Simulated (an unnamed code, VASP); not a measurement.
## Cross-check of VO2 (rutile prototype) between VASP and the unnamed code

Wanted: the spread between two codes on one cell, functional and k mesh. The start cell is built, not measured: As first built, before any earlier steps moved the atoms: rutile prototype, lattice typed by the model. The structure shown is the end of the unnamed-code relaxation below.

Calculated with the unnamed code; plane waves, with VASP 6.6.1 beside it; single point at PBEsol.

**1. The starting structure**

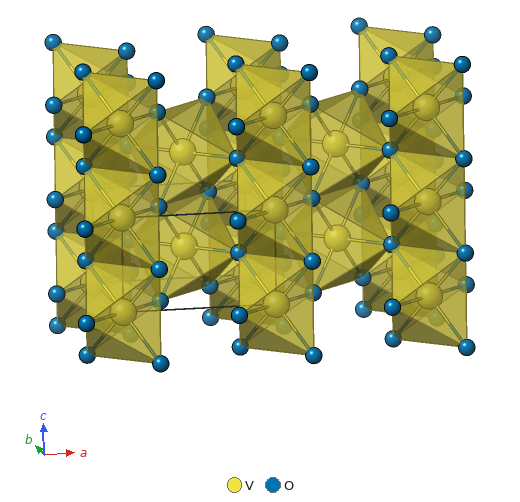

The starting structure, seen slightly off an axis (vanadium yellow, oxygen blue). 2×1×2 cells are drawn. Some periodic images of atoms are drawn too.

**2. The unnamed code: relaxation, PBEsol**

The unnamed code runs on its default PAW (the set named soft_2) files.

This run makes the geometry at which the two programs are then compared.

File input.yaml:

```yaml
crystal:
  lattice:
    - [4.55, 0.0, 0.0]
    - [0.0, 4.55, 0.0]
    - [0.0, 0.0, 2.86]
  atoms:
    - { symbol: V, position: [0.0, 0.0, 0.0], spin: 2.0 }
    - { symbol: V, position: [0.5, 0.5, 0.5], spin: 2.0 }
    - { symbol: O, position: [0.3, 0.3, 0.0] }
    - { symbol: O, position: [0.7, 0.7, 0.0] }
    - { symbol: O, position: [0.2, 0.8, 0.5] }
    - { symbol: O, position: [0.8, 0.2, 0.5] }
magnetization:
  spin_polarized: true
kpoints:
  mp_grid: { grid: [5, 5, 8] }
hamiltonian:
  xc: pbesol
scf:
  occupations: { method: fermi_dirac, width: 0.05 }
output: {}
relax:
  cell: {}
  max_steps: 40
```

Launch:

```sh
> dft run input.yaml --threads 8 --pin off --max-ram 14336MiB --backend cpu --events-out ev --progress --plain --runs-dir out
```

Numbers of over 12 decimals in the logs are rounded to 6 here.

Output:

```text
Engine: dft, aarch64-unknown-linux-gnu
Pseudopotentials: kind: paw
Pseudopotential: V, paw, valence charge 13, recommended cutoff 420 eV (normal), V.paw
Pseudopotential: O, paw, valence charge 6, recommended cutoff 420 eV (normal), O.paw
Functional definition: PBEsol
  exchange = pbesol_x
  correlation = pbesol_c
Crystal: 6 atoms, lattice volume = 59.209 Å³
Basis set: ecut = 420 eV, 1153 PW (Γ), exchange–correlation on 64×64×40 points (8 copies of the dense FFT grid, shifted against one another)
Bands: 33, of which v1, the nominal top of the filled ones, is band 25 counted from 1 (24 counted from 0)
Symmetry: 16 space group operations
Space group: P42/mnm (ITA 136), of the structure as read, at distance tolerance 3.9e-5 Å
Magnetic group: BNS 136.495 (UNI 1155), of the structure as read, at distance tolerance 3.9e-5 Å
k-points: 30 of 200
Non-local potential: V, projectors of the file, l = 0: 3, l = 1: 2, l = 2: 3, l = 3: 1
Non-local potential: O, projectors of the file, l = 0: 2, l = 1: 2, l = 2: 1
PAW form: soft (Blöchl's): semilocal exchange-correlation on the pseudo side does not see the compensation charge
PAW frozen core: V, regenerated for the run's functional, and the local potential with it (the file was generated under x = pbe(κ = 0.804, μ = 0.219515), c = pbe(β = 0.066725))
PAW frozen core: O, regenerated for the run's functional, and the local potential with it (the file was generated under x = pbe(κ = 0.804, μ = 0.219515), c = pbe(β = 0.066725))
PAW one-centre angular grid: V, 590 points (default); XC on 64 Gauss nodes
PAW one-centre angular grid: O, 110 points (default); XC on 64 Gauss nodes
Initial density: superposition of atomic densities (chi_scale 0.1, normalization cell, long waves kept (reshape's long-wave potential 0.00 eV rms))
Starting moments: Σ|m| = 4 μB on 2 of 6 sites
Initial wavefunctions: pseudopotential atomic-orbital guess
Functional: x = pbesol(κ = 0.804, μ = 0.123457), c = pbesol(β = 0.046)
iter 1 solved again at ethr=2.21e-3 eV; its pass at ethr=3.10e-3 eV (dr2=1.10e0 eV) is discarded
SCF iter   1: F=—  HF=-8018.159407 eV  |F-HF|=—  |Δ(HF+E_count)|=         —  Δρ=4.66e-2 (↑3.71e-2 ↓4.66e-2)  dr2=1.11e0  dr2_m=6.62e-1  M=2.000 μB ∫|m|=3.048 μB  β_m=0.30  ethr=2.21e-3  ⟨swp⟩=1.0  Hψ=9444  notcnv=0
Mixer restart at iter 1: flushing history
preconditioner: auto → Kerker (q_TF=auto, 2.652 Å⁻¹)  [metal: Δε(μ)=0.025 eV  Ē_g=10.203 eV  σ=0.050 eV  W_gap=0.12  n_scr=18 (ndim 8)  ℏωp=28.1 eV  f_vac=0.000  D(μ)=3.38/eV (n_scr^D=38)]
spin=Collinear: Kerker preconditioning applied to the charge; magnetization (m = ρ↑ − ρ↓) channel mixes plain (no charge-response kernel on spin).
SCF iter   2: F=—  HF=-8017.934726 eV  |F-HF|=—  |Δ(HF+E_count)|=   2.25e-1  Δρ=3.52e-2 (↑2.61e-2 ↓3.52e-2)  dr2=6.80e-1  dr2_m=3.40e-1  M=2.000 μB ∫|m|=2.983 μB  β_m=0.64  ethr=2.21e-3  ⟨swp⟩=2.0  Hψ=2401  notcnv=0
SCF iter   3: F=—  HF=-8018.298660 eV  |F-HF|=—  |Δ(HF+E_count)|=   3.64e-1  Δρ=1.07e-2 (↑1.07e-2 ↓8.97e-3)  dr2=1.53e-1  dr2_m=2.75e-2  M=2.000 μB ∫|m|=2.687 μB  β_m=0.69  ethr=1.36e-3  ⟨swp⟩=2.1  Hψ=3229  notcnv=0
SCF iter   4: F=—  HF=-8018.258365 eV  |F-HF|=—  |Δ(HF+E_count)|=         —  Δρ=7.62e-3 (↑7.62e-3 ↓3.49e-3)  dr2=3.42e-2  dr2_m=1.09e-2  M=1.997 μB ∫|m|=2.464 μB  β_m=0.69  ethr=3.06e-4  ⟨swp⟩=3.0  Hψ=3849  notcnv=0  defer=52
Mixer restart at iter 4: flushing history
SCF iter   5: F=—  HF=-8018.279794 eV  |F-HF|=—  |Δ(HF+E_count)|=   2.14e-2  Δρ=2.62e-3 (↑2.50e-3 ↓2.62e-3)  dr2=9.99e-3  dr2_m=2.05e-3  M=1.996 μB ∫|m|=2.432 μB  β_m=0.85  ethr=6.84e-5  ⟨swp⟩=2.0  Hψ=3217  notcnv=0  defer=53
SCF iter   6: F=—  HF=-8018.286254 eV  |F-HF|=—  |Δ(HF+E_count)|=   6.46e-3  Δρ=1.24e-3 (↑1.24e-3 ↓8.11e-4)  dr2=2.96e-3  dr2_m=1.27e-4  M=1.995 μB ∫|m|=2.402 μB  β_m=0.90  ethr=2.00e-5  ⟨swp⟩=2.0  Hψ=2767  notcnv=0  defer=54
SCF iter   7: F=—  HF=-8018.286708 eV  |F-HF|=—  |Δ(HF+E_count)|=   4.53e-4  Δρ=2.71e-4 (↑2.71e-4 ↓2.52e-4)  dr2=2.33e-4  dr2_m=9.08e-6  M=1.995 μB ∫|m|=2.389 μB  β_m=0.95  ethr=5.92e-6  ⟨swp⟩=2.5  Hψ=3269  notcnv=0  defer=53
SCF iter   8: F=—  HF=-8018.286836 eV  |F-HF|=—  |Δ(HF+E_count)|=   1.28e-4  Δρ=1.31e-4 (↑8.46e-5 ↓1.31e-4)  dr2=2.76e-5  dr2_m=8.73e-7  M=1.995 μB ∫|m|=2.389 μB  β_m=0.98  ethr=4.66e-7  ⟨swp⟩=2.0  Hψ=2872  notcnv=0  defer=53
SCF iter   9: F=—  HF=-8018.286786 eV  |F-HF|=—  |Δ(HF+E_count)|=   5.02e-5  Δρ=5.46e-5 (↑5.46e-5 ↓3.04e-5)  dr2=2.97e-6  dr2_m=1.25e-7  M=1.995 μB ∫|m|=2.390 μB  β_m=0.99  ethr=5.51e-8  ⟨swp⟩=2.1  Hψ=3363  notcnv=0  defer=53
SCF iter  10: F=—  HF=-8018.286788 eV  |F-HF|=—  |Δ(HF+E_count)|=   2.58e-6  Δρ=2.69e-5 (↑2.69e-5 ↓1.83e-5)  dr2=1.08e-6  dr2_m=1.39e-8  M=1.995 μB ∫|m|=2.390 μB  β_m=0.99  ethr=5.93e-9  ⟨swp⟩=2.4  Hψ=3133  notcnv=0  defer=53
[...]
SCF iter   6: F=—  HF=-8018.330485 eV  |F-HF|=—  |Δ(HF+E_count)|=   2.10e-8  Δρ=1.28e-6 (↑1.28e-6 ↓7.36e-7)  dr2=1.78e-9  dr2_m=5.09e-11  M=1.949 μB ∫|m|=2.279 μB  β_m=0.88  ethr=7.64e-12  ⟨swp⟩=2.4  Hψ=3577  notcnv=0
SCF iter   7: F=—  HF=-8018.330485 eV  |F-HF|=—  |Δ(HF+E_count)|=   1.99e-9  Δρ=3.51e-7 (↑3.51e-7 ↓1.95e-7)  dr2=1.21e-10  dr2_m=5.21e-12  M=1.949 μB ∫|m|=2.279 μB  β_m=0.94  ethr=3.56e-12  ⟨swp⟩=2.0  Hψ=3394  notcnv=0
SCF iter   8: F=—  HF=-8018.330485 eV  |F-HF|=—  |Δ(HF+E_count)|=  2.29e-10  Δρ=1.11e-7 (↑1.11e-7 ↓6.84e-8)  dr2=1.49e-11  dr2_m=3.26e-13  M=1.949 μB ∫|m|=2.279 μB  β_m=0.97  ethr=1.00e-12  ⟨swp⟩=2.4  Hψ=3084  notcnv=0
SCF iter   9: F=-8018.330485 eV  HF=-8018.330485 eV  |F-HF|=5.46e-12  |Δ(HF+E_count)|=  2.18e-11  Δρ=3.94e-8 (↑3.94e-8 ↓3.48e-8)  dr2=3.23e-12  dr2_m=4.33e-15  M=1.949 μB ∫|m|=2.279 μB  ethr=1.00e-12  ⟨swp⟩=2.9  Hψ=5909  notcnv=0
SCF 5 converged in 9 iterations: F = -8018.330485 eV  dr2 = 3.23e-12
relax step   5: F+E_penalty+E_count = -8018.33048460 eV  Δ(F+E_penalty+E_count) = +6.742e-3 eV  max|allowed force component| = 7.353e-3 eV/Å  Δτ_max = 0.0000 Å  P = -0.209 GPa  Ω = 57.697 Å³  stress off target by 3.81e-1 GPa  SCF on the basis re-selected at this cell (its energy is not comparable with the rows above)  (9 SCF iters)
[...]
relax step   6: F+E_penalty+E_count = -8018.33076214 eV  Δ(F+E_penalty+E_count) = -2.775e-4 eV  max|allowed force component| = 2.333e-4 eV/Å  Δτ_max = 0.0002 Å  P = -0.002 GPa  Ω = 57.658 Å³  energy of the carried Pulay correction = +2.225e-4 eV  (7 SCF iters, dr2 threshold 3.64e-7 eV, accepted)
[...]
relax step   7: F+E_penalty+E_count = -8018.33046407 eV  Δ(F+E_penalty+E_count) = +2.981e-4 eV  max|allowed force component| = 2.355e-4 eV/Å  Δτ_max = 0.0000 Å  P = -0.006 GPa  Ω = 57.658 Å³  stress off target by 1.10e-2 GPa  SCF on the basis re-selected at this cell (its energy is not comparable with the rows above)  (5 SCF iters)
basis re-selected at this cell: Δ(F+E_penalty+E_count) = +2.981e-4 eV, ΔP = -0.004 GPa vs the last step (what re-selecting the basis moved, of the pressure what is left beyond the Pulay correction that the steps carried, after the strain that the cell walked since its last selection, with what the two solves' SCF thresholds leave and, on support functions, any second-order correction that the steps lacked; it is no m [...]
SCF converged after 5 iterations
Magnetization: 1.9464 μB (25.9732 up, 24.0268 down)
Absolute magnetization: 2.2743 μB (∫|ρ↑−ρ↓|, with the PAW one-centre terms)
Spin contamination: 0.0305 ħ² per cell (⟨S²⟩ above its minimum at these occupations)
Per-site moments (μB) at R_I (Å): [(0.781534, 0.785384), (0.781534, 0.785384), (-0.034752, 0.785384), (-0.034752, 0.785384), (-0.034752, 0.785384), (-0.034752, 0.785384)]
Free energy (F): -8018.330464 eV
Harris-Foulkes:  -8018.330464 eV  (|F-HF|=2.73e-12)
Internal energy: -8018.302608 eV  (E = F + TS)
E sigma→0 (E₀):  -8018.316536 eV
Entropy (-TS):   -0.027856 eV (-4.643 meV/atom)
Fermi energy:    11.351298 eV
--- Per-component energies (eV) ---
  E_band       = -430.697100
  E_kinetic    = 1369.811271
  E_local      = -3521.044379  (includes V_loc(G=0)·N_el)
  E_nonlocal   = 96.425588
  E_hartree    = 1427.198335
  E_xc         = -549.909157
  E_vxc        = -703.168120  (∫ρ·V_xc dr)
  E_paw        = -2776.166047  (= ΣΔE_a)
  E_vpaw       = -527.128311  (= ΣTr[D̂ρ^β])
  E_aug_tail   = 0.010325  (compensation charges beyond the density's cutoff)
  E_ewald      = -4065.069055
  E_core_change = 0.440510  (= ΣΔE_core)
  E_smearing   = -0.027856  (= −TS)
  E_closure    = -0.000000  (closes the sum)
  Σ components = -8018.330464   (vs F -8018.330464, Δ=0.00e0)
--- Forces (eV/Å), atoms counted from 1 ---
  atom   1  V      0.00000000    -0.00000000     0.00000000
  atom   2  V      0.00000000     0.00000000     0.00000000
  atom   3  O      0.00023554     0.00023554     0.00000000
  atom   4  O     -0.00023554    -0.00023554     0.00000000
  atom   5  O     -0.00023554     0.00023554     0.00000000
  atom   6  O      0.00023554    -0.00023554     0.00000000
  max |Σ_I F_I| component: 2.60e-18 eV/Å
--- Stress (GPa, compression-positive) ---
       -0.004113       0.000000       0.000000
        0.000000      -0.004113       0.000000
        0.000000       0.000000      -0.011044
  P = ⅓ Tr σ = -0.0064 GPa (-0.064 kbar)
--- Relaxed structure (5 steps of the walk, 5 accepted, 2 SCFs on fresh bases) ---
  F+E_penalty+E_count = -8018.33046407 eV   max|allowed force component| = 2.355e-4 eV/Å   (the final SCF, on the basis selected at the relaxed cell)
  cell:  # Å, volume = 57.6577 Å³
    - [4.537303, 0, 0.0]
    - [0, 4.537303, 0.0]
    - [0.0, 0.0, 2.800670]
  atoms:
    - { symbol: V, position: [0, 0, 0.0] }
    - { symbol: V, position: [0.5, 0.5, 0.5] }
    - { symbol: O, position: [0.298961, 0.298961, 0.0] }
    - { symbol: O, position: [0.701039, 0.701039, 0.0] }
    - { symbol: O, position: [0.201039, 0.798961, 0.5] }
    - { symbol: O, position: [0.798961, 0.201039, 0.5] }
```

Wall time 14 s (8 threads of Arm Neoverse N1, shared host); peak memory 0.48 GiB.

The column dr2 measures how far the density is from self-consistency, as an energy; F and HF (Harris–Foulkes) agree once it is small.

(Continued in part 2 of 2.)

[Lines on the potential files, build, host, timing and source positions are cut from VASP's logs without a mark.]

[Logs are printed without paths, hosts, clocks, repeated set-up lines and the standing remarks that a program may print on its own settings, such as how far it seeks lower states.]

[Hosts, paths, dates, database ids (printed as entryN), source tags and the programs' standing remarks are cut or masked in the printed files.]
